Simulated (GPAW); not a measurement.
Molecular dynamics of CH₄AlOS

The run: molecular dynamics of CH₄AlOS, multiplicity 2. Method and program: PBE/szp(dzp), UKS, scalar-relativistic datasets (GPAW 26.7.0).

The geometry comes from this level: PBE0-D4/def2-TZVP.

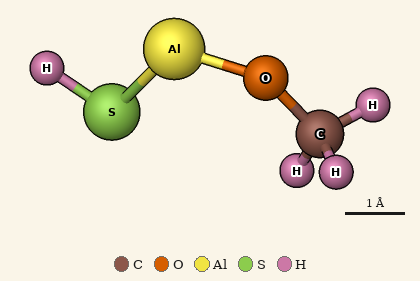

*The starting structure (ball-and-stick view, seen at a tilt). Sticks mark near contacts.*

### Summary

- outcome: finished
- mean temperature over the second half: 251 K
- trajectory: 31 frames kept, 15 fs
- basis functions (step not recorded): 52
- hardware: 1 thread of Arm Neoverse N1, 24 GiB of memory available, shared host
- wall time: 7.6 min
- peak memory: 0.97 GiB

### Remarks

So short a trajectory is not equilibrated.

### The input (gs_md.py)
```python
import numpy as np
from ase import units
from ase.io import read
from ase.md.andersen import Andersen
from ase.md.velocitydistribution import MaxwellBoltzmannDistribution, Stationary, ZeroRotation
from gpaw import GPAW

# Geometry
mol = read('gs.xyz')
mol.center(vacuum=5.0)
mol.set_initial_magnetic_moments([1 / len(mol)] * len(mol))

# Ground state
dft = GPAW(mode='lcao',
           basis='szp(dzp)',
           h=0.2,
           symmetry='off',
           occupations={'name': 'fermi-dirac', 'width': 0.02, 'fixmagmom': True},
           xc='PBE',
           maxiter=100,
           txt='gs.txt')
mol.calc = dft

rng = np.random.default_rng(885)
MaxwellBoltzmannDistribution(mol, temperature_K=300, rng=rng)
Stationary(mol)
ZeroRotation(mol)
dyn = Andersen(mol, timestep=0.5 * units.fs, temperature_K=300, andersen_prob=0.05, rng=rng, trajectory='md.traj', logfile='-')
dyn.run(30)
```

### File gs.xyz
```
8

C      0.012700     1.389900     0.390100
O      0.731400     0.585100    -0.499900
Al     0.776700    -1.019600    -0.998400
S     -0.666100    -2.414800    -0.071000
H     -0.477100     2.204100    -0.153500
H     -0.758200     0.828800     0.931900
H      0.691400     1.833400     1.125700
H     -0.218700    -3.463900    -0.780800
```

Launched with:
```bash
python3 gs_md.py
```

### The program's output
```
DeprecationWarning: Use thermalize_momenta
Time[ps]      Etot[eV]     Epot[eV]     Ekin[eV]    T[K]
0.0000         -31.8809     -32.0785       0.1976   191.1
0.0005         -31.8911     -32.1274       0.2363   228.6
0.0010         -31.9083     -32.1921       0.2837   274.4
0.0015         -31.9098     -32.2759       0.3661   354.1
0.0020         -31.9113     -32.3545       0.4432   428.6
0.0025         -31.9052     -32.3806       0.4754   459.7
0.0030         -31.9421     -32.3872       0.4451   430.4
0.0035         -31.9926     -32.3786       0.3860   373.3
0.0040         -31.9930     -32.3538       0.3609   349.0
0.0045         -31.9925     -32.3154       0.3229   312.3
0.0050         -32.0571     -32.2749       0.2178   210.6
0.0055         -32.0162     -32.2252       0.2090   202.1
0.0060         -32.0043     -32.1865       0.1822   176.2
0.0065         -32.0172     -32.1658       0.1486   143.7
0.0070         -32.0171     -32.1653       0.1482   143.3
0.0075         -32.0095     -32.1829       0.1734   167.7
0.0080         -32.0433     -32.2157       0.1724   166.7
0.0085         -32.0758     -32.2467       0.1709   165.3
0.0090         -32.0764     -32.2894       0.2130   206.0
0.0095         -32.0483     -32.3341       0.2857   276.3
0.0100         -32.0489     -32.3735       0.3246   313.9
0.0105         -32.0493     -32.3993       0.3499   338.4
0.0110         -32.0494     -32.4055       0.3561   344.3
0.0115         -32.0491     -32.3913       0.3422   331.0
0.0120         -32.0676     -32.3691       0.3015   291.6
0.0125         -31.9969     -32.3061       0.3092   299.0
0.0130         -31.9956     -32.2477       0.2521   243.8
0.0135         -31.9950     -32.2132       0.2182   211.0
0.0140         -32.0064     -32.2123       0.2059   199.1
0.0145         -32.0451     -32.2563       0.2112   204.2
0.0150         -32.0448     -32.3123       0.2674   258.6
```

### Trajectory as extended XYZ (Å, eV, eV/Å), 13 of the 31 frames kept, from step=0 to step=30
```
8
Properties=species:S:1:pos:R:3:forces:R:3 step=0 time_fs=0.0 energy=-32.07849 temperature=191.1
C     5.7709    9.8538    6.3885    0.6857  -1.0676  -0.9239
O     6.4896    9.0490    5.4985    1.0186  -0.5824  -1.0424
Al    6.5349    7.4443    5.0000    0.4223  -0.3442  -0.4838
S     5.0921    6.0491    5.9274   -1.2342   1.3214   1.5346
H     5.2811   10.6680    5.8449   -1.3403   2.1885  -1.1880
H     5.0000    9.2927    6.9303   -1.9092  -1.2316   1.3703
H     6.4496   10.2973    7.1241    1.5484   1.2624   1.9873
H     5.5395    5.0000    5.2176    0.8049  -1.6267  -1.2083
8
Properties=species:S:1:pos:R:3:forces:R:3 step=2 time_fs=1.0 energy=-32.19207 temperature=274.4
C     5.7726    9.8510    6.3865   -0.4380  -1.4402  -0.4992
O     6.4909    9.0483    5.4952    0.9393  -0.4651  -0.9240
Al    6.5335    7.4460    5.0022    0.4816  -0.5048  -0.5752
S     5.0929    6.0505    5.9264   -1.1886   1.1054   1.4006
H     5.2712   10.6658    5.8313   -1.1653   1.8603  -0.9302
H     4.9826    9.2807    6.9730   -0.9673  -0.5892   0.6319
H     6.4453   10.2883    7.1285    1.6243   1.3316   1.9747
H     5.5418    4.9780    5.2342    0.7256  -1.3796  -1.0325
8
Properties=species:S:1:pos:R:3:forces:R:3 step=5 time_fs=2.5 energy=-32.38062 temperature=459.7
C     5.7747    9.8445    6.3887   -1.8933  -0.7577   0.0112
O     6.4928    9.0466    5.4890    0.7079  -0.0553  -0.5635
Al    6.5321    7.4481    5.0056    0.5691  -0.7822  -0.7195
S     5.0939    6.0529    5.9236   -0.9746   0.3938   0.9962
H     5.2377   10.6926    5.7970   -0.3535   0.4725   0.0705
H     4.9424    9.2538    7.0466    0.3379   0.3039  -0.4945
H     6.4523   10.2975    7.1504    1.1453   1.0094   1.3078
H     5.5577    4.9397    5.2424    0.4638  -0.7015  -0.5949
8
Properties=species:S:1:pos:R:3:forces:R:3 step=8 time_fs=4.0 energy=-32.35384 temperature=349.0
C     5.7736    9.8365    6.3961   -2.0785   0.2561   0.6252
O     6.4956    9.0446    5.4819    0.4331   0.5280  -0.0024
Al    6.5312    7.4490    5.0102    0.6477  -1.0358  -0.8456
S     5.0942    6.0553    5.9180   -0.8492  -0.1378   0.7321
H     5.2305   10.7306    5.7649    0.1372  -0.5412   0.7859
H     4.9082    9.2325    7.1118    0.9922   0.7276  -1.1931
H     6.4544   10.3274    7.2012    0.3920   0.3437   0.2245
H     5.5836    4.9212    5.2394    0.2836  -0.2395  -0.2974
8
Properties=species:S:1:pos:R:3:forces:R:3 step=10 time_fs=5.0 energy=-32.27491 temperature=210.6
C     5.7708    9.8313    6.3997   -1.8384   0.8675   0.9675
O     6.4978    9.0436    5.4776    0.2603   0.8474   0.3064
Al    6.5308    7.4490    5.0132    0.6930  -1.1583  -0.9089
S     5.0940    6.0570    5.9150   -0.7156  -0.5649   0.5067
H     5.2268   10.7509    5.7524    0.3084  -0.9445   1.0510
H     4.8965    9.2266    7.1424    1.2104   0.8280  -1.4738
H     6.4617   10.3526    7.2285   -0.0545  -0.0846  -0.3964
H     5.6045    4.9054    5.2339    0.0907   0.1465  -0.0595
8
Properties=species:S:1:pos:R:3:forces:R:3 step=12 time_fs=6.0 energy=-32.18654 temperature=176.2
C     5.7665    9.8270    6.4045   -1.5684   1.2324   0.9454
O     6.5002    9.0434    5.4731    0.1311   1.0799   0.5640
Al    6.5307    7.4487    5.0164    0.7341  -1.2294  -0.9538
S     5.0936    6.0587    5.9125   -0.5897  -0.9382   0.3064
H     5.2259   10.7624    5.7348    0.3776  -1.2210   1.2734
H     4.8962    9.2135    7.1594    1.2721   0.9019  -1.5691
H     6.4686   10.3772    7.2411   -0.3312  -0.3676  -0.7310
H     5.6263    4.8912    5.2282   -0.0735   0.4818   0.1411
8
Properties=species:S:1:pos:R:3:forces:R:3 step=15 time_fs=7.5 energy=-32.18292 temperature=167.7
C     5.7578    9.8218    6.4141   -0.8680   1.4884   0.6537
O     6.5039    9.0436    5.4670   -0.0302   1.3327   0.8580
Al    6.5311    7.4491    5.0188    0.7549  -1.2913  -0.9763
S     5.0928    6.0600    5.9101   -0.4369  -1.2874   0.1020
H     5.2313   10.7571    5.7325    0.2777  -1.2529   1.3245
H     4.9182    9.2092    7.1580    1.0277   0.7723  -1.4001
H     6.4725   10.4063    7.2474   -0.5431  -0.6265  -0.9497
H     5.6573    4.8785    5.2236   -0.2518   0.7948   0.3375
8
Properties=species:S:1:pos:R:3:forces:R:3 step=18 time_fs=9.0 energy=-32.28941 temperature=206.0
C     5.7480    9.8180    6.4134   -0.1219   1.3108   0.6622
O     6.5081    9.0444    5.4637   -0.1142   1.4562   0.9358
Al    6.5325    7.4515    5.0221    0.7431  -1.3955  -0.9831
S     5.0921    6.0592    5.9095   -0.3631  -1.3460   0.0401
H     5.2426   10.7244    5.7595   -0.0552  -0.7424   0.8779
H     4.9232    9.2200    7.1286    0.7423   0.5112  -1.0527
H     6.4653   10.4208    7.2354   -0.5751  -0.7330  -0.8885
H     5.6835    4.8812    5.2278   -0.3094   0.8528   0.3858
8
Properties=species:S:1:pos:R:3:forces:R:3 step=20 time_fs=10.0 energy=-32.37349 temperature=313.9
C     5.7413    9.8168    6.4143    0.4641   0.8565   0.5934
O     6.5108    9.0460    5.4629   -0.1643   1.4472   0.9355
Al    6.5338    7.4525    5.0246    0.7301  -1.3765  -0.9579
S     5.0915    6.0581    5.9077   -0.3546  -1.2812   0.0505
H     5.2500   10.6930    5.7893   -0.4223  -0.0656   0.3340
H     4.9224    9.2336    7.0967    0.4586   0.2233  -0.6703
H     6.4538   10.4218    7.2174   -0.4693  -0.6735  -0.6400
H     5.7072    4.8932    5.2359   -0.3162   0.7703   0.3488
8
Properties=species:S:1:pos:R:3:forces:R:3 step=22 time_fs=11.0 energy=-32.40548 temperature=344.3
C     5.7350    9.8162    6.4157    1.1849   0.1939   0.3977
O     6.5134    9.0484    5.4628   -0.2031   1.3790   0.8920
Al    6.5354    7.4530    5.0268    0.7070  -1.3002  -0.9103
S     5.0909    6.0567    5.9060   -0.3994  -1.1032   0.1198
H     5.2532   10.6612    5.8223   -0.8871   0.8184  -0.3758
H     4.9259    9.2492    7.0586   -0.0002  -0.2018  -0.1678
H     6.4379   10.4165    7.1934   -0.2219  -0.4658  -0.2547
H     5.7280    4.9125    5.2474   -0.2582   0.5860   0.2613
8
Properties=species:S:1:pos:R:3:forces:R:3 step=25 time_fs=12.5 energy=-32.30607 temperature=299.0
C     5.7339    9.8156    6.4183    1.8812  -0.8981  -0.1687
O     6.5159    9.0537    5.4635   -0.1294   1.1506   0.7194
Al    6.5370    7.4529    5.0296    0.6623  -1.1014  -0.8113
S     5.0884    6.0540    5.9035   -0.5723  -0.6487   0.3245
H     5.2651   10.6304    5.8632   -1.5494   2.0591  -1.3284
H     4.9282    9.2675    7.0000   -0.7429  -0.8370   0.5900
H     6.4100   10.4012    7.1545    0.4499   0.0329   0.6228
H     5.7535    4.9512    5.2688   -0.0664   0.1371   0.0373
8
Properties=species:S:1:pos:R:3:forces:R:3 step=28 time_fs=14.0 energy=-32.21232 temperature=199.1
C     5.7388    9.8129    6.4205    1.4142  -1.2889  -0.9434
O     6.5171    9.0599    5.4652    0.0604   0.8010   0.4732
Al    6.5380    7.4514    5.0316    0.6243  -0.8342  -0.7028
S     5.0844    6.0520    5.9012   -0.8178  -0.1355   0.5685
H     5.2942   10.6415    5.8769   -1.6616   2.2556  -1.4949
H     4.9142    9.2680    6.9533   -1.0087  -0.9730   0.8353
H     6.3907   10.3861    7.1291    1.1163   0.4987   1.4918
H     5.7768    4.9921    5.2908    0.2263  -0.3876  -0.2355
8
Properties=species:S:1:pos:R:3:forces:R:3 step=30 time_fs=15.0 energy=-32.31227 temperature=258.6
C     5.7388    9.8088    6.4195    0.4087  -0.6787  -1.1929
O     6.5187    9.0637    5.4651    0.0716   0.6149   0.3778
Al    6.5398    7.4490    5.0310    0.5958  -0.6632  -0.6333
S     5.0822    6.0526    5.9019   -0.9025   0.0478   0.6407
H     5.2945   10.6747    5.8666   -1.2055   1.3197  -0.8839
H     4.8942    9.2560    6.9629   -0.4902  -0.5869   0.4554
H     6.3910   10.3802    7.1269    1.1346   0.4858   1.5524
H     5.7952    5.0144    5.3015    0.3316  -0.5818  -0.3158
```

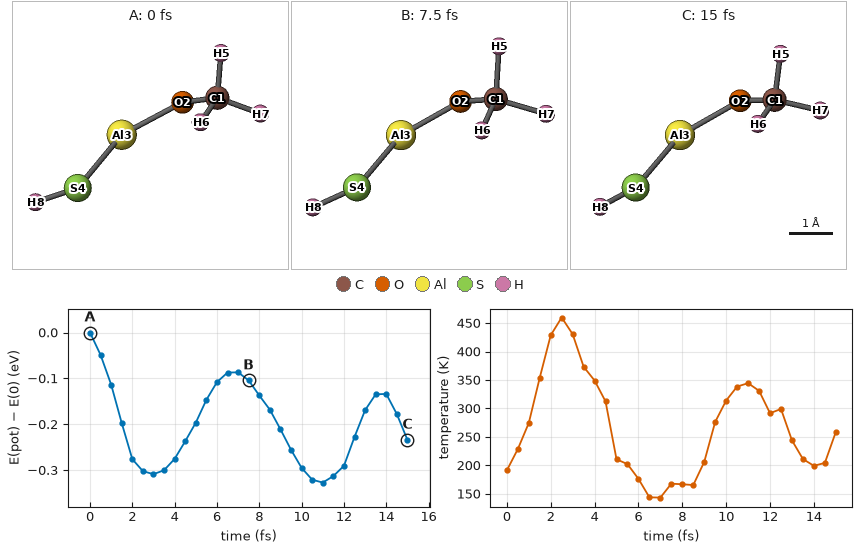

*Frames of the molecular dynamics (ball-and-stick, seen at an oblique angle) above the curves, on which the letters mark them.*

The trajectory kept here has 31 frames over 15 fs. The temperature starts at 191 K, ranges from 143 to 460 K and averages 251 K over the second half. The potential energy ends 0.234 eV below its first value. After an unweighted best fit of the last frame on the first, the root-mean-square displacement is 0.08 Å.
